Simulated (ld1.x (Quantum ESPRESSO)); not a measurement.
# A TM potential for samarium, from input to tests, part 2 of 2

Task: generate the file, and judge it by its errors in other configurations, its logarithmic derivatives, its ghosts and its cutoff.

ld1.x (Quantum ESPRESSO) 7.5; PBEsol, scalar-relativistic. Earlier steps stand in the parts before.

## (3) Testing the new file in other configurations

Input file Sm.test.in:

```
 &input
   title='Sm', zed=62., rel=1, dft='PBESOL', iswitch=2,
   config='[Xe] 4f6 5d0 6s2 6p0'
 /
 &test
   file_pseudo='Sm.UPF', nconf=8,
   configts(1)='4f6 5d0 6s2 6p0',
   configts(2)='4f6 5d0 6s1 6p0',
   configts(3)='4f6 5d0 6s0 6p0',
   configts(4)='4f5 5d0 6s0 6p0',
   configts(5)='4f6 5d0 6s1 6p1',
   configts(6)='4f6 5d0 6s1.5 6p0',
   configts(7)='4f6 5d1 6s0 6p0',
   configts(8)='4f5 5d1 6s2 6p0'
 /
```

Run with:

```bash
$ ld1.x < Sm.test.in > Sm.test.out
```

Sm.test.out, the pseudopotential blocks, each with the warnings that came before it:

```text
     Warning: convergence not achieved
     ---------------------- Testing the pseudopotential ----------------------

     Sm
     scalar relativistic calculation

     atomic number is 62.00   valence charge is  8.00
     dft =PBESOL   lsd =0 sic =0 latt =0  beta=0.20 tr2=1.0E-14
     mesh =1259 r(mesh) =  99.27220 xmin = -7.00 dx = 0.01250

     n l     nl             e AE (Ry)        e PS (Ry)    De AE-PS (Ry)
     4 3     4F   1( 6.00)       -0.18435       -0.18435       -0.00000
     3 2     5D   1( 0.00)       -0.12488       -0.12488       -0.00000
     1 0     6S   1( 2.00)       -0.26463       -0.26463        0.00000
     2 1     6P   1( 0.00)       -0.08758       -0.08758       -0.00000

     eps = 7.6E-10  iter =201

     Etot =  -20847.073605 Ry,  -10423.536802 Ha, -283638.885978 eV
     Etotps =   -37.791538 Ry,     -18.895769 Ha,    -514.180065 eV

     Ekin =     130.394771 Ry,      65.197386 Ha,    1774.111239 eV
     Encl =     -98.404573 Ry,     -49.202287 Ha,   -1338.862424 eV
     Ehrt =      38.605808 Ry,      19.302904 Ha,     525.258775 eV
     Ecxc =      -8.194723 Ry,      -4.097362 Ha,    -111.494889 eV
     Epseu=    -100.192820 Ry,     -50.096410 Ha,   -1363.192766 eV

     ---------------------- End of pseudopotential test ----------------------

     Warning: convergence not achieved
     Warning: n=2, l=1 expected 0 nodes, found 1
     ---------------------- Testing the pseudopotential ----------------------

     Sm
     scalar relativistic calculation

     atomic number is 62.00   valence charge is  8.00
     dft =PBESOL   lsd =0 sic =0 latt =0  beta=0.20 tr2=1.0E-14
     mesh =1259 r(mesh) =  99.27220 xmin = -7.00 dx = 0.01250

     n l     nl             e AE (Ry)        e PS (Ry)    De AE-PS (Ry)
     4 3     4F   1( 6.00)       -0.63325       -0.63252       -0.00073
     3 2     5D   1( 0.00)       -0.53032       -0.52719       -0.00313
     1 0     6S   1( 1.00)       -0.61850       -0.61823       -0.00027
     2 1     6P   1( 0.00)       -0.38770       -0.38770        0.00000

     eps = 3.0E-10  iter =201

     Etot =  -20846.635297 Ry,  -10423.317649 Ha, -283632.922500 eV
     Etotps =   -37.352772 Ry,     -18.676386 Ha,    -508.210346 eV
     dEtot_ae =       0.438308 Ry
     dEtot_ps =       0.438766 Ry,   Delta E=      -0.000459 Ry

     Ekin =     130.867677 Ry,      65.433839 Ha,    1780.545455 eV
     Encl =     -94.784189 Ry,     -47.392095 Ha,   -1289.604589 eV
     Ehrt =      35.310938 Ry,      17.655469 Ha,     480.429784 eV
     Ecxc =      -7.941838 Ry,      -3.970919 Ha,    -108.054215 eV
     Epseu=    -100.805359 Ry,     -50.402680 Ha,   -1371.526781 eV

     ---------------------- End of pseudopotential test ----------------------

     ---------------------- Testing the pseudopotential ----------------------

     Sm
     scalar relativistic calculation

     atomic number is 62.00   valence charge is  8.00
     dft =PBESOL   lsd =0 sic =0 latt =0  beta=0.20 tr2=1.0E-14
     mesh =1259 r(mesh) =  99.27220 xmin = -7.00 dx = 0.01250

     n l     nl             e AE (Ry)        e PS (Ry)    De AE-PS (Ry)
     4 3     4F   1( 6.00)       -1.15663       -1.14514       -0.01149  !
     3 2     5D   1( 0.00)       -0.99661       -0.96578       -0.03083  !
     1 0     6S   1( 0.00)       -1.00026       -0.95612       -0.04414  !
     2 1     6P   1( 0.00)       -0.70976       -0.70976        0.00000

     eps = 1.6E-15  iter =  7

     Etot =  -20845.827766 Ry,  -10422.913883 Ha, -283621.935472 eV
     Etotps =   -36.559687 Ry,     -18.279843 Ha,    -497.419880 eV
     dEtot_ae =       1.245839 Ry
     dEtot_ps =       1.231851 Ry,   Delta E=       0.013988 Ry

     Ekin =     131.614412 Ry,      65.807206 Ha,    1790.705303 eV
     Encl =     -90.594551 Ry,     -45.297275 Ha,   -1232.601654 eV
     Ehrt =      31.996434 Ry,      15.998217 Ha,     435.333663 eV
     Ecxc =      -7.738141 Ry,      -3.869070 Ha,    -105.282766 eV
     Epseu=    -101.837842 Ry,     -50.918921 Ha,   -1385.574426 eV

     ---------------------- End of pseudopotential test ----------------------

     Warning: n=1, l=0 expected 0 nodes, found 1
     Warning: n=4, l=3 expected 0 nodes, found 1
     ---------------------- Testing the pseudopotential ----------------------

     Sm
     scalar relativistic calculation

     atomic number is 62.00   valence charge is  8.00
     dft =PBESOL   lsd =0 sic =0 latt =0  beta=0.20 tr2=1.0E-14
     mesh =1259 r(mesh) =  99.27220 xmin = -7.00 dx = 0.01250

     n l     nl             e AE (Ry)        e PS (Ry)    De AE-PS (Ry)
     4 3     4F   1( 5.00)       -2.38652       -2.56613        0.17962  !
     3 2     5D   1( 0.00)       -1.79381       -1.79841        0.00460
     1 0     6S   1( 0.00)       -1.59950       -1.59950        0.00000
     2 1     6P   1( 0.00)       -1.22444       -1.22444        0.00000

     eps = 6.4E-15  iter =  8

     Etot =  -20844.072443 Ry,  -10422.036221 Ha, -283598.053092 eV
     Etotps =   -34.730386 Ry,     -17.365193 Ha,    -472.530978 eV
     dEtot_ae =       3.001162 Ry
     dEtot_ps =       3.061151 Ry,   Delta E=      -0.059990 Ry

     Ekin =     118.474461 Ry,      59.237230 Ha,    1611.927153 eV
     Encl =     -77.945803 Ry,     -38.972902 Ha,   -1060.506679 eV
     Ehrt =      23.842694 Ry,      11.921347 Ha,     324.396371 eV
     Ecxc =      -6.556362 Ry,      -3.278181 Ha,     -89.203844 eV
     Epseu=     -92.545375 Ry,     -46.272688 Ha,   -1259.143978 eV

     ---------------------- End of pseudopotential test ----------------------

     Warning: convergence not achieved
     ---------------------- Testing the pseudopotential ----------------------

     Sm
     scalar relativistic calculation

     atomic number is 62.00   valence charge is  8.00
     dft =PBESOL   lsd =0 sic =0 latt =0  beta=0.20 tr2=1.0E-14
     mesh =1259 r(mesh) =  99.27220 xmin = -7.00 dx = 0.01250

     n l     nl             e AE (Ry)        e PS (Ry)    De AE-PS (Ry)
     4 3     4F   1( 6.00)       -0.27827       -0.63252        0.35425  !
     3 2     5D   1( 0.00)       -0.19537       -0.15068       -0.04470  !
     1 0     6S   1( 1.00)       -0.31609       -0.61823        0.30213  !
     2 1     6P   1( 1.00)       -0.13109       -0.13109        0.00000

     eps = 2.2E-09  iter =201

     Etot =  -20846.892652 Ry,  -10423.446326 Ha, -283636.423994 eV
     Etotps =   -37.483858 Ry,     -18.741929 Ha,    -509.993864 eV
     dEtot_ae =       0.180952 Ry
     dEtot_ps =       0.307680 Ry,   Delta E=      -0.126728 Ry

     Ekin =     130.736591 Ry,      65.368296 Ha,    1778.761937 eV
     Encl =     -94.784189 Ry,     -47.392095 Ha,   -1289.604589 eV
     Ehrt =      35.310938 Ry,      17.655469 Ha,     480.429784 eV
     Ecxc =      -7.941838 Ry,      -3.970919 Ha,    -108.054215 eV
     Epseu=    -100.805359 Ry,     -50.402680 Ha,   -1371.526782 eV

     ---------------------- End of pseudopotential test ----------------------

     Warning: convergence not achieved
     ---------------------- Testing the pseudopotential ----------------------

     Sm
     scalar relativistic calculation

     atomic number is 62.00   valence charge is  8.00
     dft =PBESOL   lsd =0 sic =0 latt =0  beta=0.20 tr2=1.0E-14
     mesh =1259 r(mesh) =  99.27220 xmin = -7.00 dx = 0.01250

     n l     nl             e AE (Ry)        e PS (Ry)    De AE-PS (Ry)
     4 3     4F   1( 6.00)       -0.39836       -0.39812       -0.00025
     3 2     5D   1( 0.00)       -0.31873       -0.31788       -0.00085
     1 0     6S   1( 1.50)       -0.43695       -0.43740        0.00045
     2 1     6P   1( 0.00)       -0.23249       -0.23249        0.00000

     eps = 3.6E-11  iter =201

     Etot =  -20846.898767 Ry,  -10423.449384 Ha, -283636.507194 eV
     Etotps =   -37.616509 Ry,     -18.808254 Ha,    -511.798672 eV
     dEtot_ae =       0.174837 Ry
     dEtot_ps =       0.175029 Ry,   Delta E=      -0.000192 Ry

     Ekin =     130.608644 Ry,      65.304322 Ha,    1777.021132 eV
     Encl =     -96.682332 Ry,     -48.341166 Ha,   -1315.430141 eV
     Ehrt =      36.982608 Ry,      18.491304 Ha,     503.174016 eV
     Ecxc =      -8.068517 Ry,      -4.034258 Ha,    -109.777760 eV
     Epseu=    -100.456912 Ry,     -50.228456 Ha,   -1366.785919 eV

     ---------------------- End of pseudopotential test ----------------------

     ---------------------- Testing the pseudopotential ----------------------

     Sm
     scalar relativistic calculation

     atomic number is 62.00   valence charge is  8.00
     dft =PBESOL   lsd =0 sic =0 latt =0  beta=0.20 tr2=1.0E-14
     mesh =1259 r(mesh) =  99.27220 xmin = -7.00 dx = 0.01250

     n l     nl             e AE (Ry)        e PS (Ry)    De AE-PS (Ry)
     4 3     4F   1( 6.00)       -0.50220       -0.48100       -0.02120  !
     3 2     5D   1( 1.00)       -0.43978       -0.44176        0.00198
     1 0     6S   1( 0.00)       -0.55188       -0.54383       -0.00805  !
     2 1     6P   1( 0.00)       -0.33736       -0.33736        0.00000

     eps = 2.9E-15  iter = 12

     Etot =  -20846.534809 Ry,  -10423.267404 Ha, -283631.555288 eV
     Etotps =   -37.256004 Ry,     -18.628002 Ha,    -506.893753 eV
     dEtot_ae =       0.538796 Ry
     dEtot_ps =       0.535534 Ry,   Delta E=       0.003262 Ry

     Ekin =     130.477957 Ry,      65.238979 Ha,    1775.243044 eV
     Encl =     -96.405203 Ry,     -48.202601 Ha,   -1311.659602 eV
     Ehrt =      36.329380 Ry,      18.164690 Ha,     494.286392 eV
     Ecxc =      -8.021796 Ry,      -4.010898 Ha,    -109.142092 eV
     Epseu=     -99.636342 Ry,     -49.818171 Ha,   -1355.621494 eV

     ---------------------- End of pseudopotential test ----------------------

     Warning: convergence not achieved
     ---------------------- Testing the pseudopotential ----------------------

     Sm
     scalar relativistic calculation

     atomic number is 62.00   valence charge is  8.00
     dft =PBESOL   lsd =0 sic =0 latt =0  beta=0.20 tr2=1.0E-14
     mesh =1259 r(mesh) =  99.27220 xmin = -7.00 dx = 0.01250

     n l     nl             e AE (Ry)        e PS (Ry)    De AE-PS (Ry)
     4 3     4F   1( 5.00)       -0.58784       -0.70536        0.11752  !
     3 2     5D   1( 1.00)       -0.20293       -0.23593        0.03300  !
     1 0     6S   1( 2.00)       -0.29536       -0.29300       -0.00236
     2 1     6P   1( 0.00)       -0.09698       -0.09698        0.00000

     eps = 2.2E-08  iter =201

     Etot =  -20846.855381 Ry,  -10423.427690 Ha, -283635.916892 eV
     Etotps =   -37.534663 Ry,     -18.767332 Ha,    -510.685109 eV
     dEtot_ae =       0.218224 Ry
     dEtot_ps =       0.256875 Ry,   Delta E=      -0.038651 Ry

     Ekin =     118.441492 Ry,      59.220746 Ha,    1611.478590 eV
     Encl =     -93.672385 Ry,     -46.836192 Ha,   -1274.477724 eV
     Ehrt =      35.439886 Ry,      17.719943 Ha,     482.184215 eV
     Ecxc =      -7.541705 Ry,      -3.770853 Ha,    -102.610127 eV
     Epseu=     -90.201951 Ry,     -45.100975 Ha,   -1227.260063 eV

     ---------------------- End of pseudopotential test ----------------------
```

1 test gave no usable energy difference (4f6 5d0 6s1 6p1).

The tests as a table, with energies relative to 4f6 5d0 6s2 6p0. A star marks tests that logged a warning. The frozen-core shift comes from a second all-electron run, not shown, with the core orbitals held at their reference shape; it is that run's ΔE less the relaxed one.

```tsv
valence configuration	charge	ΔE all-electron (eV)	error AE − PS (meV)	frozen-core shift (meV)
4f6 5d0 6s1 6p0 *	+1	5.963	-6.2	+9.3
4f6 5d0 6s0 6p0	+2	16.951	+190	+69
4f5 5d0 6s0 6p0 *	+3	40.833	-816	+1835
4f6 5d0 6s1.5 6p0 *	+0.5	2.379	-2.6	+2.1
4f6 5d1 6s0 6p0	+1	7.331	+44	+17
4f5 5d1 6s2 6p0 *	0	2.969	-526	+576
```

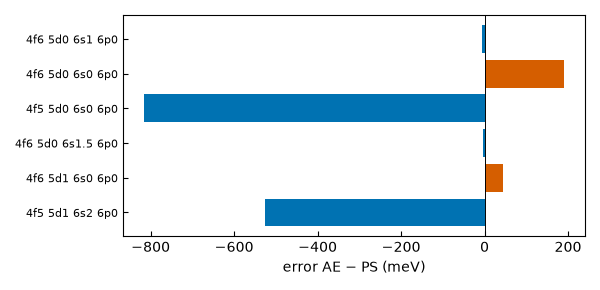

Error of the potential in each test configuration.

## (4) Does it scatter like the atom?

Taken from the files of the generation run. The phase is arctan(r·u′/u) with u = r·R, unwrapped, with energies in Ry. A pole is an energy at which the radial function vanishes at the test radius. The pseudo phase is shifted by a multiple of π to meet the all-electron one at the reference energy. Levels narrower than the energy grid can be missing from the poles. Where the grid stepped over a known ghost or core level, its pole and its step of π were put in at the level's energy. The last column is the largest difference on the grid between −1 and +1 Ry.

| channel | radius (bohr) | reference (Ry) | poles AE | poles PS | window around the reference with phases within 0.05 rad (Ry) | largest difference near zero (rad) |
| --- | --- | --- | --- | --- | --- | --- |
| s | 3.78 | -0.26 | 0.85 | -1.47, 0.81, 3.65 | -1.4 to 1.6 | 0.010 |
| p | 3.78 | -0.09 | -1.68, 1.68 | -0.10, 1.88 | -0.1 to 0.1 | 3.120 |
| d | 3.78 | -0.12 | 0.21, 3.23 | 0.21, 3.22 | below 4.9 | 0.002 |
| f | 3.78 | -0.18 | -0.17, 2.11 | -0.17, 2.23 | below 0.8 | 0.082 |

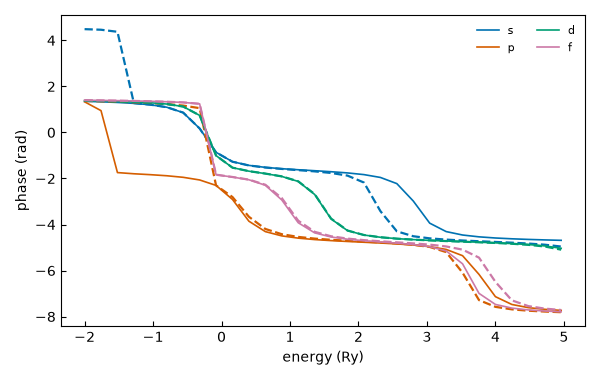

Phases by channel: all-electron solid, pseudo dashed.

## (5) Plane-wave convergence, by spherical Bessel functions

A separate test, outside the generator: the pseudo-atom's Hamiltonian at the reference potential is diagonalised in spherical Bessel functions j_l(qr) that vanish at 20 bohr, with q² up to the cutoff.

All-electron valence levels (Ry): 6s -0.2646, 6p -0.0876, 4f -0.1844, 5d -0.1249. The lowest levels of each channel (Ry) by cutoff; the last column sums, over occupied levels, occupation times the distance from the level at 400 Ry. A positive value at high cutoff is not a bound level.

```tsv
cutoff (Ry)	s #1	s #2	p #1	p #2	f #1	d #1	Σ f·Δε (mRy)
8	-1.3931	-0.2642	-0.0873	0.0291	0.0932	-0.1017	1666.1
15	-1.4795	-0.2645	-0.1038	-0.0875	0.0932	-0.1242	1665.5
25	-1.4799	-0.2646	-0.1045	-0.0875	0.0932	-0.1249	1665.3
40	-1.4800	-0.2646	-0.1048	-0.0875	0.0932	-0.1249	1665.2
55	-1.4800	-0.2646	-0.1048	-0.0875	0.0932	-0.1249	1665.2
80	-1.4800	-0.2646	-0.1049	-0.0875	0.0931	-0.1249	1664.6
110	-1.4800	-0.2646	-0.1049	-0.0875	-0.0960	-0.1249	530.3
160	-1.4800	-0.2646	-0.1049	-0.0875	-0.1835	-0.1249	4.9
230	-1.4800	-0.2646	-0.1049	-0.0875	-0.1842	-0.1249	1.1
260	-1.4800	-0.2646	-0.1049	-0.0875	-0.1843	-0.1249	0.3
350	-1.4800	-0.2646	-0.1049	-0.0875	-0.1844	-0.1249	0.0
400	-1.4800	-0.2646	-0.1049	-0.0875	-0.1844	-0.1249	0.0
```

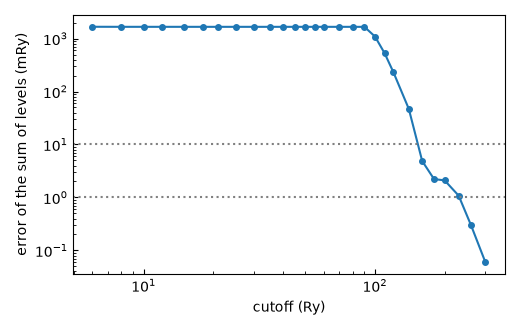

Occupation-weighted error of the valence levels against the cutoff; the dotted lines mark 10 and 1 mRy.

The sum stays within 10 mRy from 160 Ry and within 1 mRy from 260 Ry. The sum leaves out empty levels, which can need more. Ghost test: ghost states, bound below the all-electron valence or empty levels of the same l: s at -20.1 eV, p at -1.43 eV.

## (6) Summary of results

This closing draws on all 2 parts.

| quantity | value |
| --- | --- |
| cutoffs for 10 and 1 mRy, occupied levels | 160 Ry and 260 Ry |
| bound ghosts | s at -20.14 eV, p at -1.43 eV |
| largest test error (AE − PS) | -816 meV, for 4f5 5d0 6s0 6p0 (one of 6 tests with a warning) (1 test unsolved) |
| largest phase difference near zero energy, channels read | 3.120 rad |

In words: A bound ghost (s, p) makes it unfit for use: electrons can fall into a state that the atom doesn't have. The worst unpolarised test, 4f5 5d0 6s0 6p0, is off by 816 meV on 40.8 eV; by total energies transferability rates as poor. Of the tests 1 gave no usable energy difference, which is a warning in itself. It counts as very hard, with 160 Ry needed at the looser tolerance. The slowest occupied level is 4f: taken alone it needs 160 Ry to come within 1 mRy, against 8 Ry for 6s. Of the channels read, p scatters worst near zero energy, by up to 3.12 rad. A step near π is an extra or missing state, not a misfit of shape. The pseudo curves have poles with no partner nearby in the atom's: s at -1.47 Ry, p at -0.10 Ry.

Timing: the calculation behind this took 7.5 s of wall time on one thread of Arm Neoverse V1. The machine was shared, so the time is rough.
